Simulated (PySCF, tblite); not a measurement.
**C₄H₁₂N+, a complex of two parts: infrared bands, NMR shifts, interaction energy and core binding energies**

What infrared bands, NMR shifts, interaction energy and core binding energies should one expect for `C=C` with `C[NH2+]C`?

Programs: tblite 0.8.0 and PySCF 2.14.0. All values are calculated, for the isolated system unless a continuum is named. Atoms count from 0, parts from 1.

## Step 1: Starting point

17 atoms, charge 1, multiplicity 1; geometry: rigid parts in contact. Parts: 1 = atoms 0–5, `C=C`, charge 0; 2 = atoms 6–16, `C[NH2+]C`, charge 1.

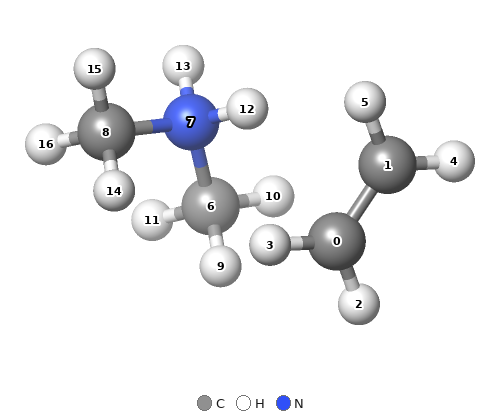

The starting geometry (carbon grey, hydrogen white, nitrogen blue), atoms numbered.

## Step 2: Search for minima with GFN2-xTB

Job settings and geometry (Å):

```
{"job": {"kind": "dock", "xc": "GFN2-xTB", "basis": "xTB"}, "charge": 1, "multiplicity": 1, "parts": [{"atoms": "0-5", "charge": 0, "multiplicity": 1}, {"atoms": "6-16", "charge": 1, "multiplicity": 1}]}
C      0.656692    -0.045052     0.002009
C     -0.656562     0.045075    -0.001820
H      1.288800     0.825540     0.065478
H      1.164032    -0.993995    -0.058048
H     -1.164208     0.993919     0.058088
H     -1.288752    -0.825487    -0.065707
C      1.220680    -0.298677    -2.673233
N      0.295561    -1.446124    -2.567054
C      0.999341    -2.741405    -2.464366
H      1.863543    -0.257012    -1.795981
H      0.666630     0.634853    -2.746406
H      1.844403    -0.407615    -3.558558
H     -0.303766    -1.322538    -1.740893
H     -0.318178    -1.460291    -3.391875
H      1.639121    -2.747917    -1.583876
H      0.284767    -3.558124    -2.386057
H      1.617767    -2.897780    -3.346215
```

Level: GFN2-xTB search for minima from random contacts, gas phase.

Run with:

```sh
> OMP_NUM_THREADS=1 python cluster_run.py task.json out
```

The driver reads the jobs from task.json and runs them one after another.

Standard output:

```text
step      E/eV     max force
  0    -465.65970    0.526
  1    -465.67121    0.409
  2    -465.68906    0.419
  3    -465.72028    0.680
  4    -465.74634    0.698
  5    -465.77332    0.507
  6    -465.79912    0.513
  7    -465.82258    0.642
  8    -465.84704    0.440
  9    -465.86100    0.325
 10    -465.86886    0.249
 11    -465.87677    0.327
 12    -465.88465    0.342
 13    -465.89173    0.203
 14    -465.89731    0.151
 15    -465.90154    0.184
 16    -465.90501    0.192
 17    -465.90792    0.148
 18    -465.91022    0.113
 19    -465.91222    0.121
 20    -465.91434    0.175
 21    -465.91683    0.171
 22    -465.91979    0.154
 23    -465.92321    0.180
 24    -465.92713    0.163
 25    -465.93166    0.192
 26    -465.93700    0.199
 27    -465.94390    0.203
 28    -465.95317    0.262
 29    -465.96401    0.257
 30    -465.97353    0.213
 31    -465.98063    0.200
 32    -465.98182    0.221
 33    -465.98548    0.208
 34    -465.98866    0.112
 35    -465.98994    0.102
 36    -465.99310    0.089
 37    -465.99502    0.097
 38    -465.99694    0.102
 39    -465.99818    0.092
 40    -465.99957    0.085
 41    -466.00102    0.088
 42    -466.00255    0.090
 43    -466.00378    0.078
 44    -466.00478    0.080
 45    -466.00566    0.084
 46    -466.00646    0.083
 47    -466.00709    0.076
 48    -466.00759    0.059
 49    -466.00802    0.053
 50    -466.00840    0.066
 51    -466.00878    0.068
 52    -466.00920    0.057
 53    -466.00962    0.047
 54    -466.00998    0.051
 55    -466.01031    0.057
 56    -466.01067    0.056
 57    -466.01110    0.051
 58    -466.01150    0.055
 59    -466.01178    0.049
 60    -466.01198    0.036
 61    -466.01217    0.039
 62    -466.01234    0.031
 63    -466.01242    0.013

distinct minima (kcal/mol above the one taken): 0.00
binding energy -8.123 kcal/mol
```

The steps of the relaxation:

| step | energy from step 0 (eV) | largest force (eV/Å) |
| --- | --- | --- |
| 0 | 0.0000 | 0.5254 |
| 2 | -0.0294 | 0.4196 |
| 4 | -0.0866 | 0.6985 |
| 6 | -0.1394 | 0.5125 |
| 8 | -0.1873 | 0.4401 |
| 10 | -0.2092 | 0.2485 |
| 12 | -0.2250 | 0.3418 |
| 14 | -0.2376 | 0.1515 |
| 16 | -0.2453 | 0.1926 |
| 18 | -0.2505 | 0.1134 |
| 20 | -0.2546 | 0.1742 |
| 22 | -0.2601 | 0.1534 |
| 24 | -0.2674 | 0.1627 |
| 26 | -0.2773 | 0.1989 |
| 28 | -0.2935 | 0.2618 |
| 30 | -0.3138 | 0.2131 |
| 32 | -0.3221 | 0.2207 |
| 34 | -0.3290 | 0.1123 |
| 36 | -0.3334 | 0.0891 |
| 38 | -0.3372 | 0.1020 |
| 40 | -0.3399 | 0.0851 |
| 42 | -0.3428 | 0.0896 |
| 44 | -0.3451 | 0.0801 |
| 46 | -0.3468 | 0.0822 |
| 48 | -0.3479 | 0.0592 |
| 50 | -0.3487 | 0.0662 |
| 52 | -0.3495 | 0.0573 |
| 54 | -0.3503 | 0.0505 |
| 56 | -0.3510 | 0.0564 |
| 58 | -0.3518 | 0.0554 |
| 60 | -0.3523 | 0.0361 |
| 62 | -0.3526 | 0.0317 |
| 63 | -0.3527 | 0.0133 |

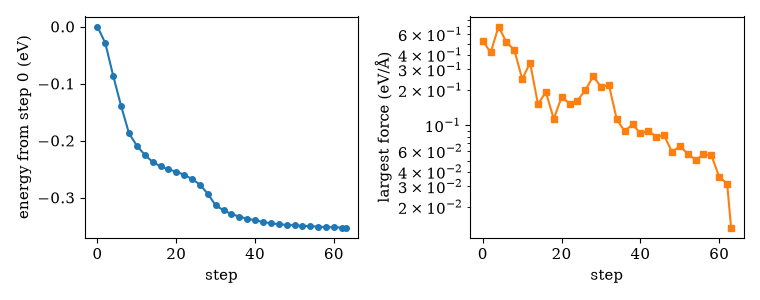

Energy and largest force along the relaxation.

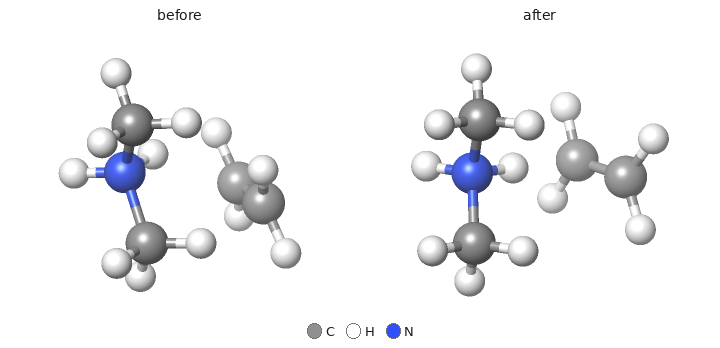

Before and after, at one scale.

Close pairs (by a distance rule), those that changed most:

| bond | before (Å) | after (Å) | change (Å) |
| --- | --- | --- | --- |
| N7–H12 | 1.028 | 1.072 | +0.044 |
| C0–C1 | 1.316 | 1.327 | +0.011 |
| N7–C8 | 1.478 | 1.474 | -0.003 |
| C6–N7 | 1.478 | 1.474 | -0.003 |
| N7–H13 | 1.028 | 1.025 | -0.003 |
| C1–H4 | 1.078 | 1.080 | +0.003 |
| C1–H5 | 1.078 | 1.080 | +0.002 |
| C8–H16 | 1.088 | 1.089 | +0.000 |

Contacts between the parts in the structure taken on (a selection, picked against the atoms' radii; other short pairs can be missing):

| atoms | distance (Å) | kind (by distance and angle) | angle (°) |
| --- | --- | --- | --- |
| C1···H12 | 1.84 | inside the van der Waals sum | – |

## Step 3: Infrared spectrum: GFN2-xTB

Job settings and geometry (Å):

```
{"job": {"kind": "ir", "xc": "GFN2-xTB", "basis": "xTB"}, "charge": 1, "multiplicity": 1, "parts": [{"atoms": "0-5", "charge": 0, "multiplicity": 1}, {"atoms": "6-16", "charge": 1, "multiplicity": 1}]}
C      0.525242    -0.192496     0.465379
C     -0.694688    -0.246311    -0.054565
H      1.148427     0.682282     0.371246
H      0.942836    -1.013369     1.025828
H     -1.144402     0.607465    -0.540409
H     -1.346469    -1.090046     0.117110
C      1.357911    -0.279322    -3.091663
N      0.378743    -1.247991    -2.565723
C      0.943081    -2.600788    -2.408079
H      2.209840    -0.221178    -2.417071
H      0.904968     0.706286    -3.173890
H      1.709162    -0.588809    -4.074486
H      0.034828    -0.899799    -1.611771
H     -0.426587    -1.291971    -3.198989
H      1.763289    -2.571409    -1.693778
H      0.182559    -3.287599    -2.042618
H      1.321130    -2.967575    -3.361033
```

Method: GFN2-xTB harmonic vibrations, gas phase.

Standard output:

```text
mode    cm-1     km/mol
  1      -3.6      0.22
  2      80.8      2.53
  3      93.7      0.70
  4     101.7      0.70
  5     197.6      0.01
  6     205.4     35.50
  7     219.0      0.69
  8     289.8     31.13
  9     382.3      3.38
 10     840.1      4.75
 11     841.6     28.96
 12     902.2     26.70
 13     935.3      5.19
 14     988.1      5.00
 15    1012.7     20.52
 16    1040.1    104.82
 17    1042.1     28.60
 18    1114.0      0.18
 19    1174.4      0.04
 20    1186.6      2.21
 21    1203.6      0.07
 22    1258.1      0.71
 23    1329.6     81.42
 24    1374.6      5.86
 25    1405.6      6.33
 26    1410.8     37.26
 27    1413.5     11.46
 28    1432.8     12.93
 29    1447.4      0.10
 30    1452.5     19.39
 31    1457.7     36.76
 32    1462.7     28.25
 33    1658.1     26.42
 34    2474.4   1742.98
 35    3054.4      0.55
 36    3057.1      0.53
 37    3061.3      0.45
 38    3063.0      0.63
 39    3064.6      0.62
 40    3066.0      0.81
 41    3077.1      5.86
 42    3097.5      6.13
 43    3099.9      6.07
 44    3130.9     23.98
 45    3247.3     32.15
```

The strongest bands and the atoms that carry them:

| cm⁻¹ | km/mol | atoms |
| --- | --- | --- |
| 205 | 35.5 | C1 25 %, N7 11 % |
| 1040 | 104.8 | H5 42 %, H2 38 % |
| 1330 | 81.4 | H12 44 %, H13 21 %, N7 20 % |
| 1411 | 37.3 | H12 17 %, H13 12 % |
| 1458 | 36.8 | H15 25 %, H10 25 %, H14 14 %, H11 12 % |
| 2474 | 1743.0 | H12 92 % |

Strongest bands of the parts alone (cm⁻¹, km/mol): part 1: 1021 (41), 3098 (43), 3130 (92); part 2: 1305 (82), 1453 (56), 1458 (64).

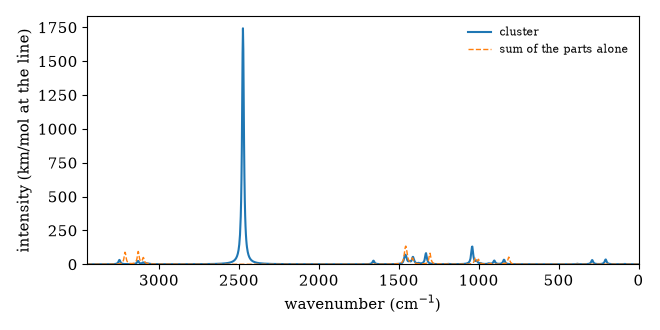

Infrared spectrum, unscaled, lines 14 cm⁻¹ wide, with the parts alone dashed.

On forming the cluster at 298.15 K and 1 atm (harmonic, kcal/mol): zero-point energy +0.11, all enthalpy terms beyond the electronic energy -0.20, −TΔS +9.29. 1 imaginary mode is left out of these sums, so they are rough.

## Step 4: NMR shieldings: PBE0/pcSseg-1

The job, as its differences from that of step 3:

```diff
@@ -1,2 +1,2 @@
-{"job": {"kind": "ir", "xc": "GFN2-xTB", "basis": "xTB"}, "charge": 1, "multiplicity": 1, "parts": [{"atoms": "0-5", "charge": 0, "multiplicity": 1}, {"atoms": "6-16", "charge": 1, "multiplicity": 1}]}
+{"job": {"kind": "nmr", "xc": "PBE0", "basis": "pcSseg-1"}, "charge": 1, "multiplicity": 1, "parts": [{"atoms": "0-5", "charge": 0, "multiplicity": 1}, {"atoms": "6-16", "charge": 1, "multiplicity": 1}]}
 C      0.525242    -0.192496     0.465379
```

With the program's defaults for keys left out, this is: GIAO PBE0/pcSseg-1 NMR shielding, non-relativistic, gas phase.

Standard output:

```text
coarse grid: 12848 points
cycle   1  E = -213.7668074635  dE =  4.511e-01  |g| = 3.599e-01  |ddm| = 3.200e+00
cycle   2  E = -213.7607695679  dE =  6.038e-03  |g| = 4.235e-01  |ddm| = 7.262e-01
cycle   3  E = -213.8009870293  dE = -4.022e-02  |g| = 5.754e-02  |ddm| = 3.288e-01
cycle   4  E = -213.8015186173  dE = -5.316e-04  |g| = 2.434e-02  |ddm| = 4.585e-02
cycle   5  E = -213.8016470530  dE = -1.284e-04  |g| = 7.977e-03  |ddm| = 2.034e-02
cycle   6  E = -213.8016623255  dE = -1.527e-05  |g| = 2.360e-03  |ddm| = 7.023e-03
cycle   7  E = -213.8016636686  dE = -1.343e-06  |g| = 2.533e-04  |ddm| = 1.807e-03
final grid: 120288 points
cycle   8  E = -213.8280179417  dE = -3.897e-05  |g| = 8.533e-03  |ddm| = 2.148e-02
cycle   9  E = -213.8280169554  dE =  9.863e-07  |g| = 8.869e-03  |ddm| = 1.163e-02
cycle  10  E = -213.8280361487  dE = -1.919e-05  |g| = 6.135e-04  |ddm| = 5.993e-03
cycle  11  E = -213.8280362155  dE = -6.680e-08  |g| = 2.442e-04  |ddm| = 5.114e-04
cycle  12  E = -213.8280362280  dE = -1.252e-08  |g| = 4.738e-05  |ddm| = 1.787e-04
cycle  13  E = -213.8280362284  dE = -3.718e-10  |g| = 2.798e-05  |ddm| = 5.213e-05
converged SCF energy = -213.8280362284

GIAO shielding tensors (ppm)
atom      isotropic    diamagn.    paramagn.     s11        s22        s33       span
  0 C       35.575     258.912    -223.336    -95.036     26.288    175.474    270.510
  1 C       56.618     260.326    -203.708    -67.194     59.895    177.155    244.350
  2 H       24.718      33.455      -8.737     20.512     25.415     28.227      7.715
  3 H       24.729      32.598      -7.869     20.657     25.384     28.145      7.488
  4 H       25.488      34.008      -8.520     21.746     25.872     28.847      7.101
  5 H       25.421      33.161      -7.739     21.737     25.871     28.657      6.920
  6 C      151.859     246.942     -95.083    127.664    138.333    189.579     61.915
  7 N      205.200     323.028    -117.828    195.180    205.012    215.407     20.227
  8 C      151.777     244.055     -92.278    127.392    137.934    190.006     62.615
  9 H       29.109      30.130      -1.021     25.627     27.163     34.537      8.911
 10 H       28.766      29.770      -1.004     24.389     26.021     35.887     11.499
 11 H       28.726      25.256       3.470     24.584     26.557     35.037     10.453
 12 H       21.251      33.857     -12.606     10.261     10.631     42.860     32.599
 13 H       28.040      29.555      -1.515     21.522     24.710     37.888     16.366
 14 H       29.059      28.759       0.300     25.428     27.208     34.540      9.112
 15 H       28.727      27.506       1.220     24.330     25.911     35.940     11.610
 16 H       28.755      23.794       4.960     24.561     26.628     35.074     10.513

== part 1 alone, relaxed ==
coarse grid: 4656 points
cycle   1  E = -78.4410780297  dE =  4.162e-02  |g| = 2.655e-01  |ddm| = 1.958e+00
cycle   2  E = -78.4418216358  dE = -7.436e-04  |g| = 2.667e-01  |ddm| = 3.893e-01
cycle   3  E = -78.4606133046  dE = -1.879e-02  |g| = 2.960e-03  |ddm| = 1.955e-01
cycle   4  E = -78.4606167582  dE = -3.454e-06  |g| = 4.968e-04  |ddm| = 4.122e-03
final grid: 43904 points
cycle   5  E = -78.4730465751  dE = -1.093e-05  |g| = 4.815e-03  |ddm| = 1.250e-02
cycle   6  E = -78.4730466487  dE = -7.363e-08  |g| = 4.814e-03  |ddm| = 6.828e-03
cycle   7  E = -78.4730526957  dE = -6.047e-06  |g| = 5.274e-05  |ddm| = 3.386e-03
cycle   8  E = -78.4730526961  dE = -4.127e-10  |g| = 2.864e-05  |ddm| = 6.759e-05
converged SCF energy = -78.4730526961

GIAO shielding tensors (ppm)
atom      isotropic    diamagn.    paramagn.     s11        s22        s33       span
  0 C       56.108     255.546    -199.438    -67.832     64.491    171.666    239.498
  1 C       56.096     255.549    -199.453    -67.832     64.469    171.651    239.483
  2 H       25.933      30.818      -4.885     23.106     25.862     28.830      5.724
  3 H       25.934      30.819      -4.885     23.106     25.862     28.833      5.727
  4 H       25.933      30.818      -4.884     23.108     25.861     28.831      5.722
  5 H       25.933      30.817      -4.885     23.108     25.861     28.829      5.721

== part 2 alone, relaxed ==
coarse grid: 8200 points
cycle   1  E = -135.3068828130  dE =  3.954e-01  |g| = 2.950e-01  |ddm| = 2.507e+00
cycle   2  E = -135.3063449386  dE =  5.379e-04  |g| = 3.421e-01  |ddm| = 5.051e-01
cycle   3  E = -135.3294769929  dE = -2.313e-02  |g| = 3.542e-02  |ddm| = 1.885e-01
cycle   4  E = -135.3297015396  dE = -2.245e-04  |g| = 8.574e-03  |ddm| = 2.761e-02
cycle   5  E = -135.3297161021  dE = -1.456e-05  |g| = 3.377e-03  |ddm| = 7.570e-03
cycle   6  E = -135.3297188625  dE = -2.760e-06  |g| = 2.076e-04  |ddm| = 2.431e-03
final grid: 76384 points
cycle   7  E = -135.3438098448  dE = -2.397e-05  |g| = 7.169e-03  |ddm| = 1.681e-02
cycle   8  E = -135.3438083505  dE =  1.494e-06  |g| = 7.701e-03  |ddm| = 9.317e-03
cycle   9  E = -135.3438223661  dE = -1.402e-05  |g| = 5.544e-04  |ddm| = 4.840e-03
cycle  10  E = -135.3438224218  dE = -5.564e-08  |g| = 1.719e-04  |ddm| = 3.604e-04
cycle  11  E = -135.3438224273  dE = -5.548e-09  |g| = 2.062e-05  |ddm| = 9.110e-05
cycle  12  E = -135.3438224274  dE = -9.067e-11  |g| = 2.133e-06  |ddm| = 1.731e-05
converged SCF energy = -135.3438224274

GIAO shielding tensors (ppm)
atom      isotropic    diamagn.    paramagn.     s11        s22        s33       span
  0 C      147.727     248.317    -100.590    122.896    130.778    189.506     66.610
  1 N      212.822     320.417    -107.595    210.525    213.568    214.372      3.847
  2 C      147.722     248.320    -100.597    122.988    130.698    189.481     66.492
  3 H       28.361      28.950      -0.588     24.530     26.229     34.325      9.795
  4 H       28.114      27.647       0.467     23.747     25.364     35.229     11.482
  5 H       28.363      28.957      -0.594     24.529     26.232     34.327      9.797
  6 H       26.943      30.058      -3.115     19.833     23.686     37.311     17.478
  7 H       26.941      30.060      -3.120     19.838     23.681     37.303     17.466
  8 H       28.360      28.949      -0.589     24.531     26.230     34.320      9.789
  9 H       28.116      27.651       0.464     23.743     25.372     35.232     11.489
 10 H       28.362      28.952      -0.591     24.532     26.228     34.324      9.792
```

Run time: 73 s. Hardware: 1 thread of Intel Xeon at 2.50GHz, shared host; peak memory 0.72 GiB.

The references, computed at this level on geometries of the same kind, shield at (ppm): 1H TMS 31.72, 13C TMS 186.9, 15N NH3 267.7. Their shielding less the atom's gives the shift. The references are single molecules in the gas phase, so shifts against H2O, NH3, PH3, H3PO4 or CFCl3 are not on the usual liquid scales and can be off by tens of ppm.

| atoms | environment | σ (ppm) | δ (ppm) |
| --- | --- | --- | --- |
| C0 | carbon bonded to C, 2 H | 35.6 | 151.3 |
| C1 | carbon bonded to C, 2 H | 56.6 | 130.3 |
| C8 | carbon bonded to N, 3 H | 151.8 | 35.1 |
| C6 | carbon bonded to N, 3 H | 151.9 | 35.1 |
| H12 | hydrogen on a nitrogen bonded to 2 C | 21.25 | 10.47 |
| H2 | hydrogen on a carbon bonded to C | 24.72 | 7.00 |
| H3 | hydrogen on a carbon bonded to C | 24.73 | 6.99 |
| H5 | hydrogen on a carbon bonded to C | 25.42 | 6.30 |
| H4 | hydrogen on a carbon bonded to C | 25.49 | 6.23 |
| H13 | hydrogen on a nitrogen bonded to 2 C | 28.04 | 3.68 |
| H11 | hydrogen on a carbon bonded to N | 28.73 | 2.99 |
| H15 | hydrogen on a carbon bonded to N | 28.73 | 2.99 |
| H16 | hydrogen on a carbon bonded to N | 28.75 | 2.96 |
| H10 | hydrogen on a carbon bonded to N | 28.77 | 2.95 |
| H14 | hydrogen on a carbon bonded to N | 29.06 | 2.66 |
| H9 | hydrogen on a carbon bonded to N | 29.11 | 2.61 |
| N7 | nitrogen bonded to 2 C, 2 H | 205.2 | 62.5 |

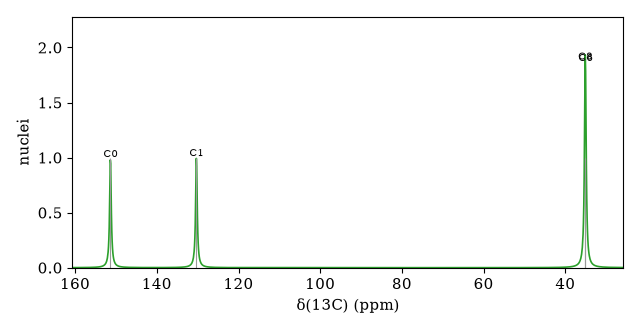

13C lines at the computed shifts, without couplings. Lines are broadened to a width of 0.47 ppm (Lorentzian).

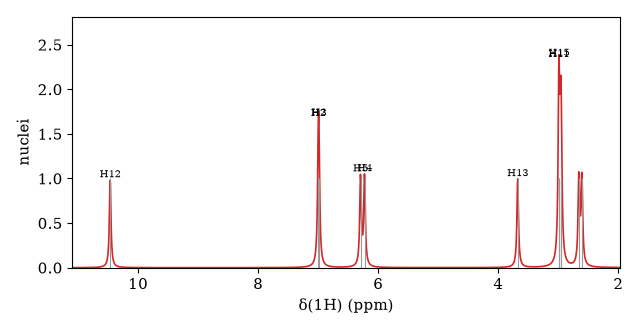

1H lines at the computed shifts, without couplings. Lines are broadened to a width of 0.03 ppm (Lorentzian).

Charges from the same density, by scheme (e):

| atoms | Mulliken | IAO | Hirshfeld | ESP fit |
| --- | --- | --- | --- | --- |
| C0 | -0.20 | -0.25 | -0.03 | -0.16 |
| C1 | -0.32 | -0.34 | -0.07 | -0.32 |
| C6 | -0.17 | -0.33 | -0.02 | -0.41 |
| N7 | -0.37 | -0.18 | 0.03 | 0.07 |
| C8 | -0.16 | -0.33 | -0.02 | -0.37 |

IAO charges:

C0 -0.25; C1 -0.34; H2 0.17; H3 0.18; H4 0.17; H5 0.17; C6 -0.33; N7 -0.18; C8 -0.33; H9 0.18; H10 0.19; H11 0.19; H12 0.29; H13 0.32; H14 0.18; H15 0.19; H16 0.19

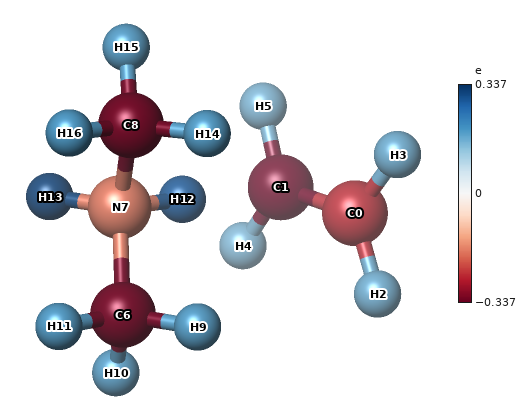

IAO charges, as colours on the atoms.

Mayer bond orders: C0–C1 1.88, C6–N7 0.92, N7–C8 0.92.

What binding changes (parts relaxed alone, same level, their own basis):

| atom | σ alone (ppm) | σ in the cluster | shift on binding (ppm) |
| --- | --- | --- | --- |
| C0 | 56.11 | 35.58 | +20.53 |
| N7 | 212.82 | 205.20 | +7.62 |
| C6 | 147.73 | 151.86 | -4.13 |
| C8 | 147.72 | 151.78 | -4.05 |
| H9 | 28.36 | 29.11 | -0.75 |
| H12 | 26.94 | 21.25 | +5.69 |
| H2 | 25.93 | 24.72 | +1.21 |
| H3 | 25.93 | 24.73 | +1.20 |
| H13 | 26.94 | 28.04 | -1.10 |

[end of part 1 of 3]
